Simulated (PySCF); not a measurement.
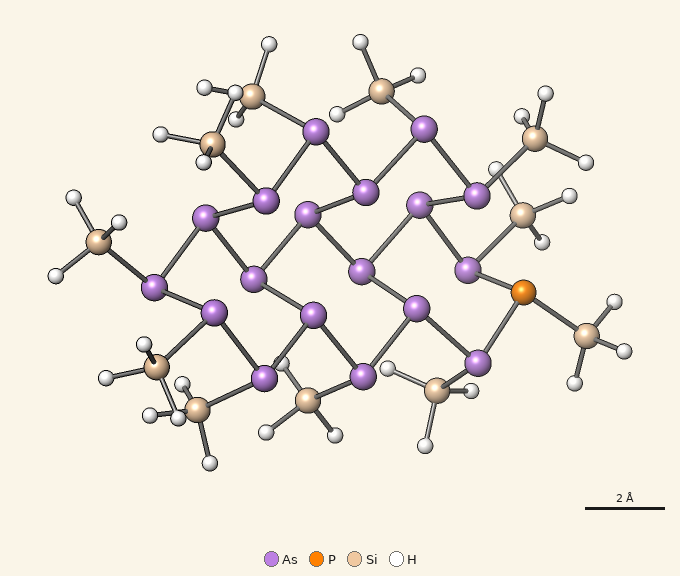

The structure as given in the input (ball-and-stick view, seen at a tilt).

# Excited-state calculation of Si11As18PH33

Si11As18PH33, computed with TDDFT PBE/def2-SVP, vertical, gas phase, core orbitals frozen in the response (PySCF 2.14.0).

The geometry comes from this level: GFN1-xTB.

**Input**
```
{"job": {"kind": "uv", "basis": "def2-SVP", "grid": 1, "kgrid": 0, "vcut": null, "nstates": 6, "ntriplets": 2, "tda": false, "delta": ["ip_vertical"], "pop": true, "xc": "PBE"}, "charge": 0, "multiplicity": 1}
As     0.036292    -1.008604    -3.027141
As    -1.698923    -1.137403    -1.369788
As    -3.540653    -1.377654    -2.900058
As    -5.217211    -1.420097    -1.137212
As     0.012037    -1.216269     1.709192
As    -1.723137    -1.337700     3.351539
As    -3.467154    -1.424927     1.657335
As    -0.016186     1.098781     1.049107
As    -1.811031     1.120322    -0.530549
As    -3.544114     0.929149     1.126715
As    -5.259429     0.937744    -0.580759
P      5.211001    -1.212514    -1.092035
As     3.661446    -1.233034    -2.836946
As     1.762914    -1.090650    -1.356231
As     3.490044    -1.464683     1.476183
As     1.829782    -1.379583     3.260423
As     5.233060     1.050870    -0.612392
As     3.545322     0.916334     1.140123
As     1.801439     1.158988    -0.496805
Si    -0.013925     1.171717    -3.725248
H      0.054764     2.306734    -2.823370
H     -1.224299     1.395187    -4.500129
H      1.061052     1.398161    -4.678588
Si    -4.074507     0.690209    -3.765347
H     -3.563109     1.913757    -3.176511
H     -5.518088     0.851003    -3.850211
H     -3.639941     0.738784    -5.154987
Si    -7.120869    -1.391750    -2.446730
H     -7.757265    -0.119883    -2.750122
H     -8.165373    -2.163416    -1.784142
H     -6.950351    -2.038165    -3.740647
Si    -2.091201     0.772990     4.187903
H     -1.638980     1.986254     3.532589
H     -1.453670     0.848573     5.497066
H     -3.503408     0.977226     4.470347
Si    -5.198691    -1.389497     3.184641
H     -4.791089    -1.837401     4.509500
H     -6.257425    -2.316732     2.809471
H     -5.875342    -0.122987     3.420278
Si    -7.183278     0.826062     0.679771
H     -7.557957    -0.460793     1.249450
H     -8.319009     1.190590    -0.157562
H     -7.222169     1.774280     1.782787
Si     7.050172    -1.504949    -2.277804
H      7.225824    -0.788459    -3.530785
H      7.127189    -2.918642    -2.621165
H      8.224557    -1.209535    -1.468801
Si     4.048166     0.901879    -3.645265
H      3.370038     2.060473    -3.092397
H      3.630555     0.894545    -5.044455
H      5.456843     1.244622    -3.729104
Si     5.326252    -1.591040     2.866731
H      6.424203    -2.304409     2.228554
H      5.052061    -2.371313     4.066104
H      5.912481    -0.354786     3.364855
Si     2.156480     0.722656     4.132245
H      1.682424     1.949467     3.517318
H      3.552829     0.948618     4.466831
H      1.477479     0.732053     5.425661
Si     7.128239     1.124967     0.708800
H      6.983544     2.003954     1.861313
H      8.229549     1.698375    -0.055386
H      7.655105    -0.126022     1.233220
```

The first line tells a small driver script what to run in PySCF; the rest is the geometry in Å.

Launch command:
```bash
OMP_NUM_THREADS=8 python <driver script> task.json out
```

**Log**
```
start: PBE on a coarse grid of 269945 points
cycle   1  E = -43777.7370341869  dE = -9.611e+00  |g| = 1.116e+00  |ddm| = 9.339e+00
cycle   2  E = -43777.6989281088  dE =  3.811e-02  |g| = 1.115e+00  |ddm| = 1.677e+00
cycle   3  E = -43777.7309783913  dE = -3.205e-02  |g| = 6.436e-01  |ddm| = 1.942e+00
cycle   4  E = -43777.8688272536  dE = -1.378e-01  |g| = 9.325e-02  |ddm| = 1.113e+00
cycle   5  E = -43777.8708435759  dE = -2.016e-03  |g| = 3.853e-02  |ddm| = 2.303e-01
cycle   6  E = -43777.8713222540  dE = -4.787e-04  |g| = 1.216e-02  |ddm| = 8.501e-02
cycle   7  E = -43777.8713703913  dE = -4.814e-05  |g| = 5.624e-03  |ddm| = 2.968e-02
final grid: 269945 points
cycle   8  E = -43777.8712792281  dE =  9.116e-05  |g| = 1.687e-02  |ddm| = 3.727e-02
cycle   9  E = -43777.8702212157  dE =  1.058e-03  |g| = 5.722e-02  |ddm| = 1.223e-01
cycle  10  E = -43777.8713630638  dE = -1.142e-03  |g| = 5.542e-03  |ddm| = 9.663e-02
cycle  11  E = -43777.8713761193  dE = -1.306e-05  |g| = 1.219e-03  |ddm| = 1.072e-02
cycle  12  E = -43777.8713803856  dE = -4.266e-06  |g| = 2.436e-04  |ddm| = 2.285e-03
cycle  13  E = -43777.8713695156  dE =  1.087e-05  |g| = 8.268e-05  |ddm| = 5.242e-04
cycle  14  E = -43777.8713688811  dE =  6.346e-07  |g| = 2.527e-05  |ddm| = 1.787e-04
converged SCF energy = -43777.8713688811
Vertical ionisation energy (delta-SCF) = 6.6205 eV   <S^2> = 0.751

Static polarisability (au): isotropic 952.711, principal 567.526 926.475 1364.133

Singlet excitations
state   eV       nm        f      main configurations
  1   2.4497    506.1   0.02048   H->L 0.94
  2   2.5456    487.1   0.00017   H->L+1 0.93
  3   2.5776    481.0   0.00109   H->L+2 0.62, H-1->L 0.29
  4   2.6667    464.9   0.00059   H->L+3 0.56, H-1->L 0.20, H->L+2 0.20
  5   2.6799    462.6   0.00008   H-1->L 0.41, H->L+3 0.40, H->L+2 0.11
  6   2.7113    457.3   0.00090   H-2->L 0.98

Triplet excitations (Tamm-Dancoff, eV): 2.2660 2.4548
```

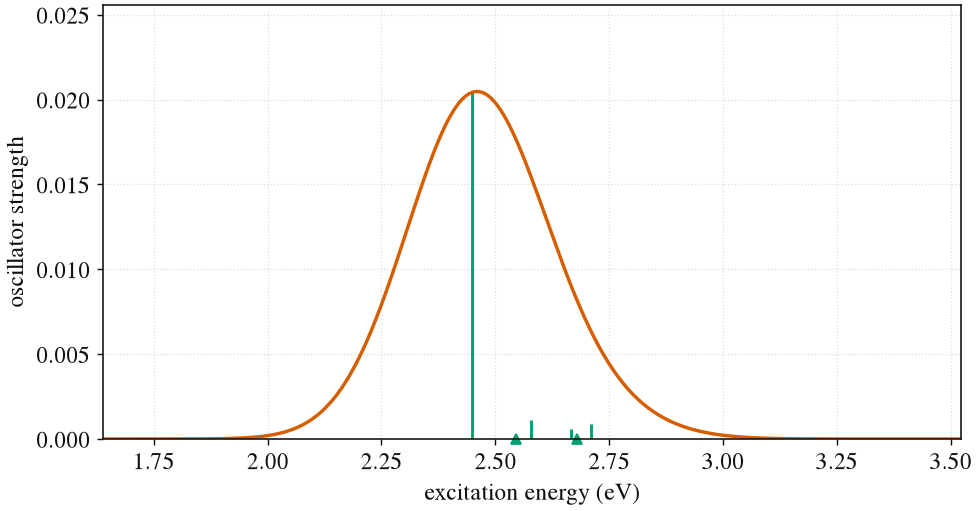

Computed excitations as sticks (degenerate states added up, dark ones marked on the axis), with a Gaussian envelope of 0.35 eV full width at half maximum, scaled to the tallest. Of the 6 states the lowest lies at 2.45 eV (f = 0.020); the strongest line is at 2.45 eV, or 506 nm (f = 0.020).

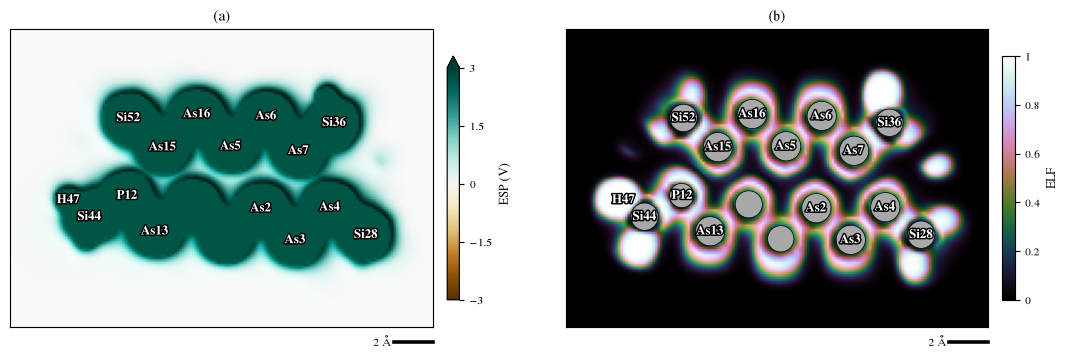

(a) molecular electrostatic potential; (b) electron localisation function on the plane of atoms As3, As4 and Si28. Grey discs, where drawn, cover atomic cores. The section cuts through As, P, Si and H sites. Si–H (1.46 Å): the ELF climbs to about 1 towards the hydrogen, as it does in any bond to H. The potential has no marked negative region in this plane.

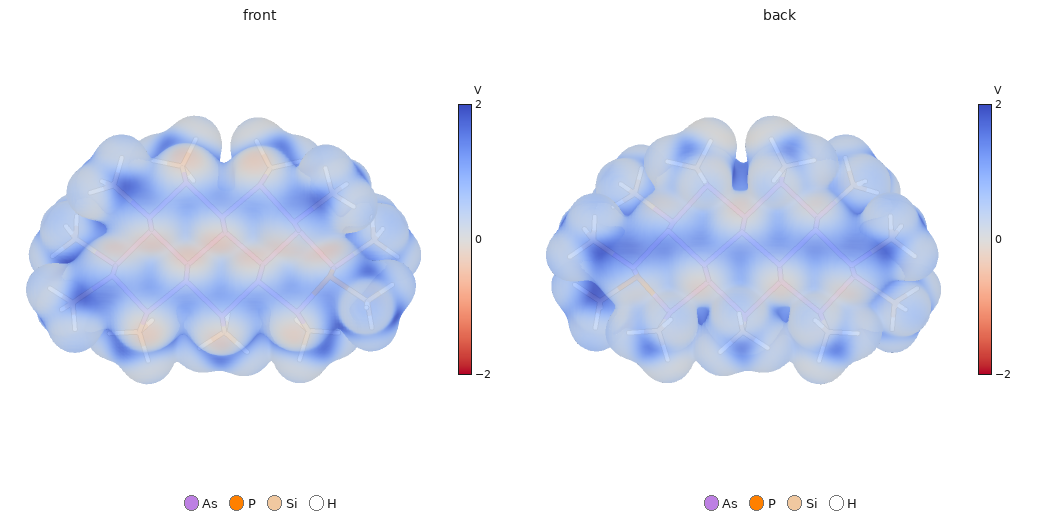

The electrostatic potential painted on the density surface at 0.004 e/bohr³, seen face on and from behind; the colour scale runs from red (negative) to blue (positive). A positive charge is drawn to the negative regions and a negative charge to the positive ones. Its dipole moment is 0.91 D.

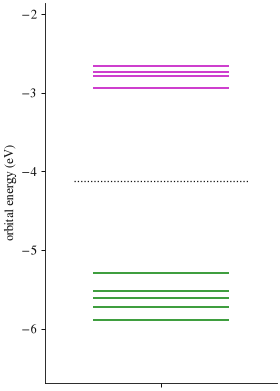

Orbital energies near the frontier; the dotted line parts filled from empty levels, and levels within 0.02 eV of each other stand side by side. Highest filled −5.30 eV, lowest empty −2.94 eV, 2.36 eV apart.

**Key numbers**

| quantity | value |
| --- | --- |
| outcome | converged |
| total energy | −43777.871369 hartree |
| HOMO | −5.30 eV |
| LUMO | −2.94 eV |
| dipole moment | 0.91 D |
| mean polarisability | 952.71 a.u. |
| vertical ionisation energy | 6.62 eV |
| lowest singlet excitation | 2.45 eV |
| hardware | 8 CPU threads, shared host |
| wall time | 1.7 min (CPU time 7.6 min) |
| peak memory | 4.8 GiB |

**Remarks**

Spin–orbit coupling is left out, which matters for the heavy atoms.

Hardware used: 8 threads of Arm Neoverse V1. The machine was shared with other jobs.
